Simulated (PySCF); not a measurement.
# TMS (C₄H₁₂Si): NMR shifts in solvents

Aim: compute the NMR shifts of TMS (C₄H₁₂Si) (`C[Si](C)(C)C`), and see what a dielectric continuum does where one was used.

The runs use PySCF 2.14.0, with density-fitted response routines of our own; the level of theory stands in each step. All values are computed, except where a source is named. Atoms are numbered from 0 throughout.

### 1 The molecule as given

17 atoms, charge 0, multiplicity 1; geometry from: GFN2-xTB.

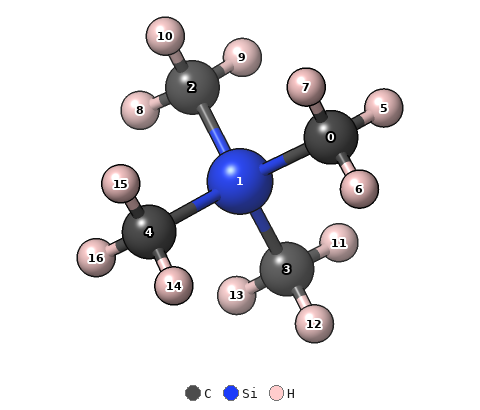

The starting geometry (carbon dark grey, silicon blue, hydrogen pink), atoms numbered; sticks join atoms by distance.

### 2 Shielding tensors: wB97X-D/pcSseg-1 in acetonitrile

Job settings and geometry (Å):

```
{"job": {"kind": "nmr", "xc": "wB97X-D", "basis": "pcSseg-1", "solvent": "acetonitrile", "pop": false}, "charge": 0, "multiplicity": 1}
C     -0.406572    -1.213421    -1.419378
Si    -0.001168    -0.000673    -0.001754
C      0.008130     1.785545    -0.675355
C     -1.319794    -0.154927     1.370252
C      1.716091    -0.415535     0.721562
H     -1.379676    -1.003559    -1.853159
H     -0.418731    -2.241638    -1.070248
H      0.327027    -1.147965    -2.217335
H      0.242457     2.501867     0.106393
H     -0.958122     2.057909    -1.089187
H      0.746490     1.907664    -1.462097
H     -2.312057     0.075313     0.994143
H     -1.350945    -1.160472     1.779082
H     -1.116988     0.525824     2.191677
H      1.746276    -1.426357     1.117085
H      2.493128    -0.336762    -0.032799
H      1.977455     0.259220     1.531210
```

With the program's defaults for keys left out, this is: GIAO wB97X-D/pcSseg-1 NMR shielding, non-relativistic, IEF-PCM acetonitrile.

Launch:

```console
> OMP_NUM_THREADS=1 python probes_run.py task.json out
```

This one command runs all jobs of the session in turn.

The program printed:

```text
coarse grid: 13408 points
cycle   1  E = -449.0330552758  dE =  1.267e-01  |g| = 3.845e-01  |ddm| = 3.355e+00
cycle   2  E = -449.0550117541  dE = -2.196e-02  |g| = 2.666e-01  |ddm| = 4.702e-01
cycle   3  E = -449.0720844456  dE = -1.707e-02  |g| = 1.567e-02  |ddm| = 1.831e-01
cycle   4  E = -449.0721931207  dE = -1.087e-04  |g| = 1.316e-03  |ddm| = 4.069e-02
cycle   5  E = -449.0721942059  dE = -1.085e-06  |g| = 2.348e-04  |ddm| = 5.930e-03
final grid: 121224 points
cycle   6  E = -449.1064103679  dE = -1.825e-04  |g| = 3.744e-03  |ddm| = 3.518e-02
cycle   7  E = -449.1064138724  dE = -3.505e-06  |g| = 1.986e-03  |ddm| = 6.137e-03
cycle   8  E = -449.1064146771  dE = -8.047e-07  |g| = 4.533e-04  |ddm| = 1.580e-03
cycle   9  E = -449.1064147548  dE = -7.771e-08  |g| = 1.059e-04  |ddm| = 8.685e-04
cycle  10  E = -449.1064147583  dE = -3.486e-09  |g| = 2.245e-05  |ddm| = 1.800e-04
cycle  11  E = -449.1064147585  dE = -2.213e-10  |g| = 1.102e-05  |ddm| = 6.428e-05
converged SCF energy = -449.1064147585

GIAO shielding tensors (ppm)
atom      isotropic    diamagn.    paramagn.     s11        s22        s33       span
  0 C      188.013     255.480     -67.467    185.176    185.248    193.614      8.437
  1 Si     350.454     880.438    -529.984    350.150    350.421    350.790      0.640
  2 C      187.977     255.494     -67.517    185.110    185.214    193.606      8.496
  3 C      187.978     255.477     -67.500    185.129    185.182    193.624      8.495
  4 C      187.979     255.487     -67.508    185.102    185.214    193.622      8.520
  5 H       31.803      31.859      -0.055     27.499     29.203     38.709     11.210
  6 H       31.801      31.855      -0.054     27.494     29.195     38.714     11.220
  7 H       31.804      31.861      -0.058     27.501     29.205     38.705     11.204
  8 H       31.808      31.880      -0.072     27.506     29.210     38.707     11.201
  9 H       31.806      31.870      -0.064     27.508     29.201     38.709     11.202
 10 H       31.808      31.875      -0.067     27.508     29.207     38.711     11.203
 11 H       31.808      31.868      -0.060     27.505     29.200     38.719     11.215
 12 H       31.804      31.865      -0.061     27.503     29.198     38.713     11.210
 13 H       31.806      31.877      -0.071     27.509     29.212     38.697     11.188
 14 H       31.807      31.874      -0.067     27.509     29.200     38.712     11.202
 15 H       31.808      31.872      -0.065     27.504     29.203     38.716     11.211
 16 H       31.809      31.883      -0.074     27.510     29.213     38.705     11.195
```

It took 16 s on 1 thread, shared host.

The references, computed at this level on geometries of the same kind, shield at (ppm): ¹H TMS 31.81, ¹³C TMS 188.0, ²⁹Si TMS 350.5. Their shielding less the atom's gives the shift. The references are single molecules in the same continuum. This molecule is itself the reference for ¹³C, ¹H, ²⁹Si, where its shift is zero by definition. Atoms listed in one row are averaged.

| atoms | environment | σ (ppm) | δ (ppm) |
| --- | --- | --- | --- |
| C0, C2, C3, C4 | methyl carbon bonded to Si | 188.0 | 0.0 |
| H5, H6, H7, H8, H9 and 7 more | hydrogen on a methyl carbon bonded to Si | 31.81 | 0.00 |
| Si1 | silicon bonded to 4 C | 350.5 | 0.0 |

### 3 NMR shieldings: LC-wPBE/pcSseg-1 in acetonitrile

Settings changed since step 2:

```diff
@@ -1,2 +1,2 @@
-{"job": {"kind": "nmr", "xc": "wB97X-D", "basis": "pcSseg-1", "solvent": "acetonitrile", "pop": false}, "charge": 0, "multiplicity": 1}
+{"job": {"kind": "nmr", "xc": "LC-wPBE", "basis": "pcSseg-1", "solvent": "acetonitrile", "pop": false}, "charge": 0, "multiplicity": 1}
 C     -0.406572    -1.213421    -1.419378
```

Level: GIAO LC-wPBE/pcSseg-1 NMR shielding, non-relativistic, IEF-PCM acetonitrile.

The program printed:

```text
coarse grid: 13408 points
cycle   1  E = -448.9085664580  dE =  1.994e-01  |g| = 3.266e-01  |ddm| = 3.323e+00
cycle   2  E = -448.9314288943  dE = -2.286e-02  |g| = 1.760e-01  |ddm| = 3.902e-01
cycle   3  E = -448.9385254309  dE = -7.097e-03  |g| = 2.701e-02  |ddm| = 1.342e-01
cycle   4  E = -448.9387912809  dE = -2.658e-04  |g| = 1.915e-03  |ddm| = 5.589e-02
cycle   5  E = -448.9387933502  dE = -2.069e-06  |g| = 5.415e-04  |ddm| = 8.277e-03
final grid: 121224 points
cycle   6  E = -448.9782331941  dE = -4.491e-05  |g| = 5.739e-03  |ddm| = 2.092e-02
cycle   7  E = -448.9782368683  dE = -3.674e-06  |g| = 3.614e-03  |ddm| = 5.057e-03
cycle   8  E = -448.9782394668  dE = -2.599e-06  |g| = 1.721e-04  |ddm| = 2.128e-03
cycle   9  E = -448.9782394733  dE = -6.459e-09  |g| = 6.520e-05  |ddm| = 4.442e-04
cycle  10  E = -448.9782394744  dE = -1.126e-09  |g| = 1.055e-05  |ddm| = 1.071e-04
cycle  11  E = -448.9782394745  dE = -7.947e-11  |g| = 1.846e-06  |ddm| = 5.312e-05
converged SCF energy = -448.9782394745

GIAO shielding tensors (ppm)
atom      isotropic    diamagn.    paramagn.     s11        s22        s33       span
  0 C      191.936     255.793     -63.857    189.377    189.447    196.983      7.605
  1 Si     356.593     880.257    -523.664    356.279    356.571    356.930      0.650
  2 C      191.901     255.804     -63.903    189.315    189.415    196.972      7.656
  3 C      191.902     255.790     -63.888    189.334    189.385    196.988      7.654
  4 C      191.904     255.801     -63.897    189.309    189.413    196.990      7.681
  5 H       31.749      31.777      -0.028     27.285     29.059     38.904     11.619
  6 H       31.747      31.773      -0.026     27.280     29.051     38.910     11.630
  7 H       31.749      31.782      -0.032     27.287     29.061     38.899     11.612
  8 H       31.754      31.798      -0.044     27.292     29.067     38.903     11.611
  9 H       31.752      31.788      -0.037     27.293     29.057     38.905     11.611
 10 H       31.755      31.794      -0.039     27.295     29.064     38.906     11.611
 11 H       31.754      31.787      -0.033     27.291     29.056     38.914     11.624
 12 H       31.750      31.784      -0.034     27.289     29.054     38.908     11.619
 13 H       31.752      31.796      -0.045     27.295     29.069     38.892     11.597
 14 H       31.753      31.792      -0.039     27.295     29.056     38.907     11.612
 15 H       31.754      31.792      -0.038     27.291     29.060     38.911     11.619
 16 H       31.755      31.802      -0.047     27.295     29.069     38.900     11.604
```

Run time: 14 s. Hardware: 1 thread, shared host.

This run: δ C0 0.0, Si1 0.0, H5 0.00 ppm (means over like atoms).

### 4 NMR shieldings: HSE06/pcSseg-1 in acetonitrile

Settings changed since step 3:

```diff
@@ -1,2 +1,2 @@
-{"job": {"kind": "nmr", "xc": "LC-wPBE", "basis": "pcSseg-1", "solvent": "acetonitrile", "pop": false}, "charge": 0, "multiplicity": 1}
+{"job": {"kind": "nmr", "xc": "HSE06", "basis": "pcSseg-1", "solvent": "acetonitrile", "pop": false}, "charge": 0, "multiplicity": 1}
 C     -0.406572    -1.213421    -1.419378
```

Level: GIAO HSE06/pcSseg-1 NMR shielding, non-relativistic, IEF-PCM acetonitrile.

The program printed:

```text
coarse grid: 13408 points
cycle   1  E = -448.7267665743  dE = -9.690e-03  |g| = 6.152e-01  |ddm| = 3.434e+00
cycle   2  E = -448.6969803281  dE =  2.979e-02  |g| = 6.952e-01  |ddm| = 1.040e+00
cycle   3  E = -448.8251677356  dE = -1.282e-01  |g| = 1.071e-02  |ddm| = 5.834e-01
cycle   4  E = -448.8251934735  dE = -2.574e-05  |g| = 5.662e-03  |ddm| = 1.933e-02
cycle   5  E = -448.8252013370  dE = -7.864e-06  |g| = 4.095e-04  |ddm| = 7.457e-03
final grid: 121224 points
cycle   6  E = -448.8590271834  dE = -3.259e-05  |g| = 7.393e-03  |ddm| = 2.248e-02
cycle   7  E = -448.8590221770  dE =  5.006e-06  |g| = 8.472e-03  |ddm| = 1.187e-02
cycle   8  E = -448.8590403651  dE = -1.819e-05  |g| = 2.065e-04  |ddm| = 6.387e-03
cycle   9  E = -448.8590403689  dE = -3.722e-09  |g| = 2.800e-05  |ddm| = 1.181e-04
cycle  10  E = -448.8590403690  dE = -1.405e-10  |g| = 6.508e-06  |ddm| = 2.217e-05
converged SCF energy = -448.8590403690

GIAO shielding tensors (ppm)
atom      isotropic    diamagn.    paramagn.     s11        s22        s33       span
  0 C      187.194     254.891     -67.696    183.985    184.066    193.532      9.546
  1 Si     346.160     880.652    -534.493    345.839    346.138    346.502      0.663
  2 C      187.160     254.902     -67.742    183.924    184.031    193.525      9.601
  3 C      187.162     254.889     -67.726    183.948    183.997    193.542      9.594
  4 C      187.164     254.897     -67.733    183.916    184.033    193.542      9.626
  5 H       31.690      31.672       0.018     27.391     29.087     38.591     11.200
  6 H       31.687      31.669       0.019     27.386     29.079     38.596     11.210
  7 H       31.690      31.676       0.014     27.394     29.089     38.587     11.193
  8 H       31.695      31.693       0.002     27.399     29.095     38.590     11.191
  9 H       31.692      31.683       0.009     27.400     29.085     38.591     11.192
 10 H       31.695      31.689       0.006     27.401     29.092     38.593     11.192
 11 H       31.694      31.682       0.012     27.397     29.084     38.601     11.204
 12 H       31.691      31.679       0.012     27.395     29.082     38.596     11.200
 13 H       31.692      31.690       0.002     27.401     29.096     38.579     11.178
 14 H       31.693      31.687       0.006     27.401     29.084     38.594     11.193
 15 H       31.694      31.687       0.008     27.397     29.088     38.597     11.200
 16 H       31.696      31.696      -0.000     27.402     29.097     38.587     11.185
```

Run time: 15 s. Hardware: 1 thread, shared host.

In short: δ C0 0.0, Si1 0.0, H5 0.00 ppm (means over like atoms).

### 5 Nuclear shieldings: revPBE/pcSseg-1 in acetonitrile

Settings changed since step 4:

```diff
@@ -1,2 +1,2 @@
-{"job": {"kind": "nmr", "xc": "HSE06", "basis": "pcSseg-1", "solvent": "acetonitrile", "pop": false}, "charge": 0, "multiplicity": 1}
+{"job": {"kind": "nmr", "xc": "revPBE", "basis": "pcSseg-1", "solvent": "acetonitrile", "pop": false}, "charge": 0, "multiplicity": 1}
 C     -0.406572    -1.213421    -1.419378
```

With the program's defaults for keys left out, this is: GIAO revPBE/pcSseg-1 NMR shielding, non-relativistic, IEF-PCM acetonitrile.

The program printed:

```text
coarse grid: 13408 points
cycle   1  E = -448.8371943892  dE = -3.879e-02  |g| = 8.036e-01  |ddm| = 3.511e+00
cycle   2  E = -448.6458204236  dE =  1.914e-01  |g| = 1.141e+00  |ddm| = 1.713e+00
cycle   3  E = -449.0070118161  dE = -3.612e-01  |g| = 2.337e-02  |ddm| = 1.094e+00
cycle   4  E = -449.0071193647  dE = -1.075e-04  |g| = 1.433e-02  |ddm| = 4.536e-02
cycle   5  E = -449.0071803417  dE = -6.098e-05  |g| = 8.103e-04  |ddm| = 1.915e-02
cycle   6  E = -449.0071803832  dE = -4.144e-08  |g| = 2.830e-04  |ddm| = 7.601e-04
final grid: 121224 points
cycle   7  E = -449.0419774577  dE = -3.455e-05  |g| = 1.366e-02  |ddm| = 3.185e-02
cycle   8  E = -449.0419233192  dE =  5.414e-05  |g| = 1.979e-02  |ddm| = 2.754e-02
cycle   9  E = -449.0420249272  dE = -1.016e-04  |g| = 6.467e-04  |ddm| = 1.634e-02
cycle  10  E = -449.0420249603  dE = -3.307e-08  |g| = 1.066e-04  |ddm| = 4.674e-04
cycle  11  E = -449.0420249630  dE = -2.762e-09  |g| = 3.826e-05  |ddm| = 1.819e-04
cycle  12  E = -449.0420249634  dE = -3.889e-10  |g| = 1.291e-05  |ddm| = 4.559e-05
converged SCF energy = -449.0420249634

GIAO shielding tensors (ppm)
atom      isotropic    diamagn.    paramagn.     s11        s22        s33       span
  0 C      183.620     253.583     -69.964    180.217    180.302    190.340     10.122
  1 Si     336.193     881.431    -545.238    335.874    336.174    336.532      0.658
  2 C      183.587     253.594     -70.007    180.158    180.267    190.338     10.180
  3 C      183.592     253.580     -69.988    180.188    180.233    190.356     10.167
  4 C      183.592     253.587     -69.996    180.150    180.270    190.354     10.204
  5 H       31.741      31.698       0.043     27.680     29.264     38.279     10.599
  6 H       31.739      31.695       0.044     27.676     29.257     38.285     10.609
  7 H       31.742      31.702       0.040     27.683     29.267     38.275     10.592
  8 H       31.746      31.719       0.028     27.688     29.272     38.279     10.591
  9 H       31.744      31.709       0.034     27.689     29.263     38.280     10.591
 10 H       31.747      31.715       0.032     27.690     29.269     38.282     10.592
 11 H       31.746      31.708       0.038     27.686     29.262     38.290     10.604
 12 H       31.743      31.706       0.037     27.685     29.260     38.285     10.600
 13 H       31.744      31.716       0.028     27.690     29.274     38.268     10.578
 14 H       31.745      31.713       0.032     27.691     29.262     38.283     10.592
 15 H       31.746      31.712       0.034     27.686     29.265     38.286     10.599
 16 H       31.747      31.721       0.026     27.691     29.274     38.276     10.585
```

Wall time 10 s (1 thread, shared host).

In short: δ C0 0.0, Si1 0.0, H5 0.00 ppm (means over like atoms).

### 6 NMR shieldings: OLYP/pcSseg-1 in acetonitrile

Settings changed since step 5:

```diff
@@ -1,2 +1,2 @@
-{"job": {"kind": "nmr", "xc": "revPBE", "basis": "pcSseg-1", "solvent": "acetonitrile", "pop": false}, "charge": 0, "multiplicity": 1}
+{"job": {"kind": "nmr", "xc": "OLYP", "basis": "pcSseg-1", "solvent": "acetonitrile", "pop": false}, "charge": 0, "multiplicity": 1}
 C     -0.406572    -1.213421    -1.419378
```

Method: GIAO OLYP/pcSseg-1 NMR shielding, non-relativistic, IEF-PCM acetonitrile.

The program printed:

```text
coarse grid: 13408 points
cycle   1  E = -448.8737079528  dE = -5.273e-02  |g| = 7.893e-01  |ddm| = 3.508e+00
cycle   2  E = -448.6827649674  dE =  1.909e-01  |g| = 1.126e+00  |ddm| = 1.837e+00
cycle   3  E = -449.0424957622  dE = -3.597e-01  |g| = 2.402e-02  |ddm| = 1.178e+00
cycle   4  E = -449.0425982237  dE = -1.025e-04  |g| = 1.587e-02  |ddm| = 5.087e-02
cycle   5  E = -449.0426748608  dE = -7.664e-05  |g| = 1.697e-03  |ddm| = 2.220e-02
cycle   6  E = -449.0426751804  dE = -3.196e-07  |g| = 3.634e-04  |ddm| = 1.830e-03
final grid: 121224 points
cycle   7  E = -449.0647323306  dE = -6.950e-05  |g| = 1.277e-02  |ddm| = 3.495e-02
cycle   8  E = -449.0646974854  dE =  3.485e-05  |g| = 1.636e-02  |ddm| = 2.661e-02
cycle   9  E = -449.0647679024  dE = -7.042e-05  |g| = 1.642e-03  |ddm| = 1.585e-02
cycle  10  E = -449.0647683038  dE = -4.014e-07  |g| = 1.630e-04  |ddm| = 1.092e-03
cycle  11  E = -449.0647683105  dE = -6.635e-09  |g| = 4.885e-05  |ddm| = 2.603e-04
cycle  12  E = -449.0647683111  dE = -6.639e-10  |g| = 1.532e-05  |ddm| = 6.151e-05
converged SCF energy = -449.0647683111

GIAO shielding tensors (ppm)
atom      isotropic    diamagn.    paramagn.     s11        s22        s33       span
  0 C      184.194     252.837     -68.643    180.699    180.785    191.099     10.400
  1 Si     344.319     881.183    -536.864    344.005    344.300    344.652      0.646
  2 C      184.164     252.849     -68.686    180.642    180.747    191.101     10.459
  3 C      184.168     252.834     -68.666    180.675    180.712    191.118     10.443
  4 C      184.167     252.841     -68.674    180.635    180.751    191.115     10.480
  5 H       31.719      31.639       0.080     27.701     29.247     38.209     10.508
  6 H       31.718      31.637       0.081     27.698     29.241     38.215     10.517
  7 H       31.720      31.643       0.077     27.704     29.250     38.205     10.501
  8 H       31.724      31.660       0.064     27.709     29.255     38.209     10.500
  9 H       31.722      31.651       0.071     27.710     29.246     38.210     10.500
 10 H       31.725      31.656       0.069     27.711     29.252     38.212     10.500
 11 H       31.724      31.649       0.076     27.707     29.245     38.220     10.512
 12 H       31.722      31.648       0.074     27.707     29.243     38.215     10.508
 13 H       31.721      31.656       0.065     27.710     29.256     38.198     10.487
 14 H       31.723      31.654       0.069     27.712     29.245     38.213     10.501
 15 H       31.724      31.653       0.071     27.708     29.248     38.215     10.508
 16 H       31.725      31.662       0.063     27.712     29.257     38.206     10.495
```

Wall time 10 s (1 thread, shared host).

In short: δ C0 0.0, Si1 0.0, H5 0.00 ppm (means over like atoms).

### 7 Shielding tensors: HCTH407/pcSseg-1 in acetonitrile

Settings changed since step 6:

```diff
@@ -1,2 +1,2 @@
-{"job": {"kind": "nmr", "xc": "OLYP", "basis": "pcSseg-1", "solvent": "acetonitrile", "pop": false}, "charge": 0, "multiplicity": 1}
+{"job": {"kind": "nmr", "xc": "HCTH407", "basis": "pcSseg-1", "solvent": "acetonitrile", "pop": false}, "charge": 0, "multiplicity": 1}
 C     -0.406572    -1.213421    -1.419378
```

With the program's defaults for keys left out, this is: GIAO HCTH407/pcSseg-1 NMR shielding, non-relativistic, IEF-PCM acetonitrile.

The program printed:

```text
coarse grid: 13408 points
cycle   1  E = -449.0118306662  dE = -6.167e-02  |g| = 7.955e-01  |ddm| = 3.515e+00
cycle   2  E = -448.8372467671  dE =  1.746e-01  |g| = 1.108e+00  |ddm| = 1.705e+00
cycle   3  E = -449.1838970118  dE = -3.467e-01  |g| = 2.429e-02  |ddm| = 1.074e+00
cycle   4  E = -449.1840174117  dE = -1.204e-04  |g| = 1.447e-02  |ddm| = 5.211e-02
cycle   5  E = -449.1840817015  dE = -6.429e-05  |g| = 2.075e-03  |ddm| = 2.077e-02
cycle   6  E = -449.1840821696  dE = -4.682e-07  |g| = 3.037e-04  |ddm| = 2.337e-03
final grid: 121224 points
cycle   7  E = -449.2074315008  dE = -8.887e-05  |g| = 8.307e-03  |ddm| = 3.824e-02
cycle   8  E = -449.2074170817  dE =  1.442e-05  |g| = 1.076e-02  |ddm| = 1.768e-02
cycle   9  E = -449.2074476959  dE = -3.061e-05  |g| = 1.009e-03  |ddm| = 9.890e-03
cycle  10  E = -449.2074478325  dE = -1.366e-07  |g| = 1.143e-04  |ddm| = 6.637e-04
cycle  11  E = -449.2074478349  dE = -2.431e-09  |g| = 4.887e-05  |ddm| = 1.683e-04
cycle  12  E = -449.2074478356  dE = -6.856e-10  |g| = 1.031e-05  |ddm| = 6.002e-05
converged SCF energy = -449.2074478356

GIAO shielding tensors (ppm)
atom      isotropic    diamagn.    paramagn.     s11        s22        s33       span
  0 C      184.535     253.142     -68.608    180.857    180.943    191.805     10.947
  1 Si     343.176     881.571    -538.395    342.866    343.154    343.509      0.642
  2 C      184.501     253.155     -68.654    180.795    180.902    191.805     11.010
  3 C      184.506     253.138     -68.633    180.828    180.867    191.822     10.995
  4 C      184.504     253.146     -68.642    180.787    180.906    191.819     11.032
  5 H       31.647      31.594       0.052     27.607     29.157     38.176     10.570
  6 H       31.645      31.592       0.053     27.603     29.150     38.182     10.579
  7 H       31.647      31.599       0.049     27.609     29.160     38.173     10.563
  8 H       31.652      31.616       0.036     27.615     29.165     38.176     10.561
  9 H       31.649      31.606       0.043     27.616     29.155     38.176     10.561
 10 H       31.652      31.612       0.040     27.617     29.162     38.178     10.562
 11 H       31.651      31.604       0.048     27.613     29.155     38.187     10.574
 12 H       31.649      31.603       0.046     27.612     29.153     38.181     10.570
 13 H       31.649      31.613       0.036     27.616     29.166     38.164     10.548
 14 H       31.650      31.610       0.041     27.618     29.154     38.179     10.562
 15 H       31.651      31.609       0.042     27.613     29.158     38.182     10.569
 16 H       31.653      31.619       0.034     27.618     29.167     38.173     10.555
```

It took 10 s on 1 thread, shared host.

Key values: δ C0 0.0, Si1 0.0, H5 0.00 ppm (means over like atoms).

(Part 1 of 2 ends here.)
